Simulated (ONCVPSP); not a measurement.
# Pseudopotential generation for Hf (part 1 of 2)

System: hafnium (Hf, Z = 72), core [Kr] 4d10, reference valence 4f14 5s2 5p6 5d2 6s1.5 6p0.5, valence charge 26.
Method: ONCV potential, PBE, scalar-relativistic, made with ONCVPSP 4.0.1.

## Log (extracts)
```
ONCVPSP  (Optimized Norm-Conservinng Vanderbilt PSeudopotential)
scalar-relativistic version 4.0.1

#   n    l    f        energy (Ha)
    1    0    2.00    -2.3993336E+03
    2    0    2.00    -4.1035029E+02
    2    1    6.00    -3.6028535E+02
    3    0    2.00    -9.3520986E+01
    3    1    6.00    -7.8566797E+01
    3    2   10.00    -6.0879044E+01
    4    0    2.00    -1.8863406E+01
    4    1    6.00    -1.3958427E+01
    4    2   10.00    -7.6225331E+00
    4    3   14.00    -6.4616560E-01
    5    0    2.00    -2.4904182E+00
    5    1    6.00    -1.3348945E+00
    5    2    2.00    -1.2133782E-01
    6    0    1.50    -2.0490510E-01
    6    1    0.50    -6.4206755E-02

Reference configufation results
  iterations    39
  all-electron total energy (Ha)   -1.50781476D+04

Begin loop to  construct optimized pseudo wave functions
and semi-local pseudopoentials for all angular momenta

Calculating optimized projector #   1

 for l=   0

    Fraction of norm inside rc  0.961927
    Optimizing pswf for qcut=   5.99 a_B^-1,  ecut=  17.94 Ha
    Residual kinetic energy error=  1.64D-05 Ha

    Energy error per electron        Cutoff
         Ha          eV             Ha
         0.01000     0.27211        9.02
         0.00100     0.02721       13.15
         0.00010     0.00272       15.85
         0.00001     0.00027       23.04

Calculating optimized projector #   2

 for l=   0

    Fraction of norm inside rc  0.069988
    Optimizing pswf for qcut=   5.99 a_B^-1,  ecut=  17.94 Ha
    Residual kinetic energy error=  2.11D-05 Ha

    Energy error per electron        Cutoff
         Ha          eV             Ha
         0.01000     0.27211        4.24
         0.00100     0.02721       12.53
         0.00010     0.00272       15.82
         0.00001     0.00027       23.11

Calculating optimized projector #   1

 for l=   1

    Fraction of norm inside rc  0.980999
    Optimizing pswf for qcut=   4.29 a_B^-1,  ecut=   9.22 Ha
    Residual kinetic energy error=  9.21D-05 Ha

    Energy error per electron        Cutoff
         Ha          eV             Ha
         0.01000     0.27211        6.36
         0.00100     0.02721        7.83
         0.00010     0.00272        9.74
         0.00001     0.00027       24.11

Calculating optimized projector #   2

 for l=   1

    Fraction of norm inside rc  0.062170
    Optimizing pswf for qcut=   4.29 a_B^-1,  ecut=   9.22 Ha
    Residual kinetic energy error=  3.20D-05 Ha

    Energy error per electron        Cutoff
         Ha          eV             Ha
         0.01000     0.27211        4.69
         0.00100     0.02721        6.81
         0.00010     0.00272        8.59
         0.00001     0.00027       11.89

   Wellstate for l =  2  n =  8
     eigenvalue =   3.7787
     asymptotic potential =   4.2787
     half-point radius =  4.0604

Calculating optimized projector #   1

 for l=   2

    Fraction of norm inside rc  0.595043
    Optimizing pswf for qcut=   5.99 a_B^-1,  ecut=  17.96 Ha
    Residual kinetic energy error=  1.04D-06 Ha

    Energy error per electron        Cutoff
         Ha          eV             Ha
         0.01000     0.27211        8.55
         0.00100     0.02721       11.64
         0.00010     0.00272       14.10
         0.00001     0.00027       16.12

Calculating optimized projector #   2

 for l=   2

    Fraction of norm inside rc  0.188935
    Optimizing pswf for qcut=   5.99 a_B^-1,  ecut=  17.96 Ha
    Residual kinetic energy error=  4.60D-05 Ha

    Energy error per electron        Cutoff
         Ha          eV             Ha
         0.01000     0.27211       12.23
         0.00100     0.02721       15.33
         0.00010     0.00272       17.28
         0.00001     0.00027       22.73

   Wellstate for l =  3  n =  5
     eigenvalue =   2.4538
     asymptotic potential =   2.9538
     half-point radius =  1.9512

   Wellstate for l =  3  n =  6
     eigenvalue =   5.5538
     asymptotic potential =   6.0538
     half-point radius =  2.0445

Calculating optimized projector #   1

 for l=   3

    Fraction of norm inside rc  0.628108
    Optimizing pswf for qcut=  22.73 a_B^-1,  ecut= 258.24 Ha
    Residual kinetic energy error=  4.42D-04 Ha

    Energy error per electron        Cutoff
         Ha          eV             Ha
         0.01000     0.27211      218.07
         0.00100     0.02721      246.26
         0.00010     0.00272      585.75
         0.00001     0.00027      868.81

Calculating optimized projector #   2

 for l=   3

    Fraction of norm inside rc  0.077369
    Optimizing pswf for qcut=  22.73 a_B^-1,  ecut= 258.24 Ha
    Residual kinetic energy error=  1.39D-04 Ha

    Energy error per electron        Cutoff
         Ha          eV             Ha
         0.01000     0.27211      201.06
         0.00100     0.02721      234.80
         0.00010     0.00272      263.55
         0.00001     0.00027      470.24

Calculating optimized projector #   3

 for l=   3

    Fraction of norm inside rc  0.041975
    Optimizing pswf for qcut=  22.73 a_B^-1,  ecut= 258.24 Ha
    Residual kinetic energy error=  2.13D-04 Ha

    Energy error per electron        Cutoff
         Ha          eV             Ha
         0.01000     0.27211      203.12
         0.00100     0.02721      238.84
         0.00010     0.00272      269.01
         0.00001     0.00027      460.29

Construct Vanderbilt / Kleinmman-Bylander projectors

B matrix Hermiticity error, ll=   0
   1   2    2.6014E-04

  Orthonormal projector coefficients  3.2827E+01  1.5341E+00

B matrix Hermiticity error, ll=   1
   1   2    7.7376E-05

  Orthonormal projector coefficients  1.5701E+01 -1.6923E+00

B matrix Hermiticity error, ll=   2
   1   2    1.8879E-04

  Orthonormal projector coefficients  1.4732E+01  1.1375E+00

B matrix Hermiticity error, ll=   3
   1   2    1.2165E-03
   1   3   -1.9251E-03
   2   3    3.9956E-04

  Orthonormal projector coefficients -2.8297E+02 -4.0130E+01 -1.2261E+01

Model core correction analysis
  based on d2Exc/dn_idn_j

d2excae - all-electron derivatives

   -2.265816D-02   -1.172406D-02   -8.396841D-03   -2.570252D-03
   -9.482286D-04   -3.657999D-04
   -1.172389D-02   -2.756826D-02   -2.407224D-02   -8.787599D-03
   -1.610624D-03   -7.560719D-04
   -8.396711D-03   -2.407220D-02   -2.461523D-02   -1.278250D-02
   -2.878322D-03   -8.220481D-04
   -2.570193D-03   -8.787480D-03   -1.278241D-02   -1.844917D-02
   -1.612283D-02   -8.724293D-03
   -9.481642D-04   -1.610354D-03   -2.877662D-03   -1.612014D-02
   -2.589702D-02   -1.901949D-02
   -3.657771D-04   -7.560517D-04   -8.218299D-04   -8.719169D-03
   -1.901536D-02   -2.589345D-02

d2excps - pseudofunction derivatives with no core correction

   -4.359275D-02   -1.962263D-02   -1.041602D-02   -2.682605D-03
   -1.580111D-03   -5.327318D-04
   -1.962264D-02   -2.514637D-02   -2.212978D-02   -8.535375D-03
   -1.552083D-03   -7.504294D-04
   -1.041594D-02   -2.212966D-02   -2.458629D-02   -1.335021D-02
   -2.897287D-03   -8.101694D-04
   -2.682555D-03   -8.535259D-03   -1.335015D-02   -1.824422D-02
   -1.599371D-02   -8.708138D-03
   -1.580071D-03   -1.551862D-03   -2.896628D-03   -1.599106D-02
   -2.572946D-02   -1.897017D-02
   -5.327133D-04   -7.504101D-04   -8.099490D-04   -8.702968D-03
   -1.896598D-02   -2.588213D-02

rms 2nd derivative error    4.035849E-03

rmatch, rhocmatch    0.7004   37.8162

Teter function model core charge with specified parameters

d2excps - pseudofunction derivatives with core correction

   -3.546526D-02   -1.690018D-02   -9.609786D-03   -2.617450D-03
   -1.333867D-03   -4.773234D-04
   -1.690010D-02   -2.403522D-02   -2.158473D-02   -8.485625D-03
   -1.457168D-03   -7.131137D-04
   -9.609676D-03   -2.158459D-02   -2.435761D-02   -1.333728D-02
   -2.848733D-03   -7.933082D-04
   -2.617398D-03   -8.485502D-03   -1.333721D-02   -1.824856D-02
   -1.598790D-02   -8.706411D-03
   -1.333816D-03   -1.456922D-03   -2.848074D-03   -1.598525D-02
   -2.572142D-02   -1.896698D-02
   -4.773026D-04   -7.130918D-04   -7.930869D-04   -8.701241D-03
   -1.896279D-02   -2.588098D-02

rms 2nd derivative error    2.618137E-03

Pseudoatom total energy -304.506043

Diagnostic tests using Vanderbilt-Kleinman-Bylander pseudopotentials
  1 or more projectors used as specified by nproj input data

   l    rcore       rmatch      e in        delta e   norm test  slope test

   0   1.9020028   1.9597517  -2.4904182   0.0000020   1.0001847   1.0001733
   0   1.9020028   1.9597517  -0.2049051   0.0000024   1.0000319   1.0000261

   1   2.5651348   2.6430178  -1.3348945  -0.0000129   1.0000841   1.0000713
   1   2.5651348   2.6430178  -0.0642068   0.0000011   1.0000215   1.0000094

   2   2.4599389   2.5346280  -0.1213378  -0.0000001   1.0000194   1.0000210
   2   2.4599389   2.5346280   3.7786622   0.0000061   1.0002077   1.0002077

   3   0.7004036   0.7216694  -0.6461656  -0.0004395   1.0005064   0.9999291
   3   0.7004036   0.7216694   2.4538344  -0.0008347   1.0009557   1.0009557
   3   0.7004036   0.7216694   5.5538344  -0.0003427   1.0011421   1.0011421

 Testing for bound ghosts
   n   l    E NL Schr. Eq   E Basis Diag.   E Cutoff

       0                      -26.703829     73.19  WARNING - GHOST(-)
   1   0       -2.490416       -2.490382     73.19
   2   0       -0.204903       -0.170889     73.19

       1                      -15.715469     23.92  WARNING - GHOST(-)
   2   1       -1.334907       -1.334160     23.92
   3   1       -0.064206       -0.039177     23.92

   3   2       -0.121338       -0.119275     73.19

   4   3       -0.646605       -0.618442   1508.30

 Testing for highly-localized positive-energy ghosts
       l    <radius>/rc     E Basis Diag.   E Cutoff

       2        0.222983        5.826641     73.19  WARNING - GHOST(+)

       3        0.886331      568.766574   1508.30  WARNING - GHOST(+)

Test configuration 0

   n   l     f        eae           eps        diff
   1   0  2.0000-2399.33355180
   2   0  2.0000 -410.35029465
   2   1  6.0000 -360.28534934
   3   0  2.0000  -93.52098636
   3   1  6.0000  -78.56679658
   3   2 10.0000  -60.87904365
   4   0  2.0000  -18.86340614
   4   1  6.0000  -13.95842749
   4   2 10.0000   -7.62253307
   4   3 14.0000   -0.64616560   -0.64660509   -4.39D-04
   5   0  2.0000   -2.49041817   -2.49041622    1.95D-06
   5   1  6.0000   -1.33489452   -1.33490740   -1.29D-05
   5   2  2.0000   -0.12133782   -0.12133791   -9.29D-08
   6   0  1.5000   -0.20490510   -0.20490270    2.40D-06
   6   1  0.5000   -0.06420675   -0.06420562    1.13D-06

    Total energies and differences
      AE_ref= -1.50781476D+04  AE_tst= -1.50781476D+04  dif=  0.00D+00
      PS_ref= -3.04506043D+02  PS_tst= -3.04506043D+02  dif=  1.14D-11
      PSP excitation error= -1.14D-11

Test configuration 1

   n   l     f        eae           eps        diff
   1   0  2.0000-2399.30568621
   2   0  2.0000 -410.32280412
   2   1  6.0000 -360.25786044
   3   0  2.0000  -93.49347343
   3   1  6.0000  -78.53928473
   3   2 10.0000  -60.85154841
   4   0  2.0000  -18.83584153
   4   1  6.0000  -13.93086894
   4   2 10.0000   -7.59500160
   4   3 14.0000   -0.61866015   -0.61849617    1.64D-04
   5   0  2.0000   -2.46279842   -2.46272236    7.61D-05
   5   1  6.0000   -1.30732029   -1.30737074   -5.05D-05
   5   2  2.0000   -0.09881713   -0.09885365   -3.65D-05
   6   0  2.0000   -0.18773180   -0.18768706    4.47D-05

    Total energies and differences
      AE_ref= -1.50781476D+04  AE_tst= -1.50782169D+04  dif= -6.92D-02
      PS_ref= -3.04506043D+02  PS_tst= -3.04575289D+02  dif= -6.92D-02
      PSP excitation error=  1.01D-05

Test configuration 2

   n   l     f        eae           eps        diff
   1   0  2.0000-2399.56221865
   2   0  2.0000 -410.57774446
   2   1  6.0000 -360.51286416
   3   0  2.0000  -93.74834921
   3   1  6.0000  -78.79416547
   3   2 10.0000  -61.10635536
   4   0  2.0000  -19.09076714
   4   1  6.0000  -14.18576903
   4   2 10.0000   -7.84979571
   4   3 14.0000   -0.87331243   -0.87471450   -1.40D-03
   5   0  2.0000   -2.71739516   -2.71774280   -3.48D-04
   5   1  6.0000   -1.56237824   -1.56253293   -1.55D-04
   5   2  2.0000   -0.33833498   -0.33829525    3.97D-05
   6   0  1.0000   -0.40333574   -0.40344349   -1.08D-04

    Total energies and differences
      AE_ref= -1.50781476D+04  AE_tst= -1.50779237D+04  dif=  2.24D-01
      PS_ref= -3.04506043D+02  PS_tst= -3.04282025D+02  dif=  2.24D-01
      PSP excitation error= -1.10D-04

Test configuration 3

   n   l     f        eae           eps        diff
   1   0  2.0000-2399.86452485
   2   0  2.0000 -410.87786526
   2   1  6.0000 -360.81309086
   3   0  2.0000  -94.04788888
   3   1  6.0000  -79.09371685
   3   2 10.0000  -61.40587446
   4   0  2.0000  -19.39047334
   4   1  6.0000  -14.48549530
   4   2 10.0000   -8.14945118
   4   3 14.0000   -1.17266053   -1.17628073   -3.62D-03
   5   0  2.0000   -3.01650037   -3.01750271   -1.00D-03
   5   1  6.0000   -1.86045423   -1.86075708   -3.03D-04
   5   2  2.0000   -0.61387286   -0.61396523   -9.24D-05

    Total energies and differences
      AE_ref= -1.50781476D+04  AE_tst= -1.50774026D+04  dif=  7.45D-01
      PS_ref= -3.04506043D+02  PS_tst= -3.03760439D+02  dif=  7.46D-01
      PSP excitation error= -5.95D-04

Test configuration 4

   n   l     f        eae           eps        diff
   1   0  2.0000-2399.25856498
   2   0  2.0000 -410.27287565
   2   1  6.0000 -360.20801467
   3   0  2.0000  -93.44428841
   3   1  6.0000  -78.49009930
   3   2 10.0000  -60.80211292
   4   0  2.0000  -18.78636523
   4   1  6.0000  -13.88120939
   4   2 10.0000   -7.54496351
   4   3 14.0000   -0.56840839   -0.57134316   -2.93D-03
   5   0  2.0000   -2.41180553   -2.41294948   -1.14D-03
   5   1  6.0000   -1.26042555   -1.26109658   -6.71D-04
   5   2  3.0000   -0.07302045   -0.07293869    8.18D-05
   6   0  1.0000   -0.17408895   -0.17427368   -1.85D-04

    Total energies and differences
      AE_ref= -1.50781476D+04  AE_tst= -1.50781216D+04  dif=  2.60D-02
      PS_ref= -3.04506043D+02  PS_tst= -3.04479752D+02  dif=  2.63D-02
      PSP excitation error= -2.41D-04
```

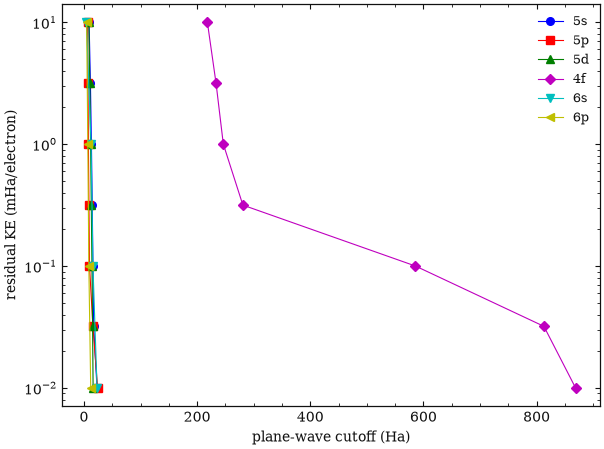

**Figure 1.** Residual kinetic energy of the pseudo-waves (the first of each channel, and further valence shells) beyond the plane-wave cutoff, as the generator prints it.

- Hardest wave at 1 mHa per electron: 4f, with rc = 0.70 bohr and qcut = 22.7 1/bohr. The optimisation minimises, but can't always remove, the kinetic energy above qcut²/2 = 257.6 Ha, and a larger rc would as a rule soften the wave at some cost in transferability.
- Cutoffs for the occupied states: 246 Ha for 1 mHa and 586 Ha for 0.1 mHa per electron. The first is set by 4f.
- Cutoffs for 1 mHa per electron: 4f: 246 Ha; 5s: 13 Ha; 6s: 13 Ha; 5d: 12 Ha; 5p: 7.8 Ha; 6p: 6.8 Ha. The potential isn't sound: its ghost test gives GHOST(-) flagged for s at -726.6 eV, p at -427.6 eV; GHOST(+) flagged for d at 158.6 eV (flags above 300 eV left out).

(Continued in part 2.) Outcome of the run: generated, with a ghost state.

Time and hardware: the ONCVPSP run behind this needed 17 s (wall time) on one thread (processor not recorded).
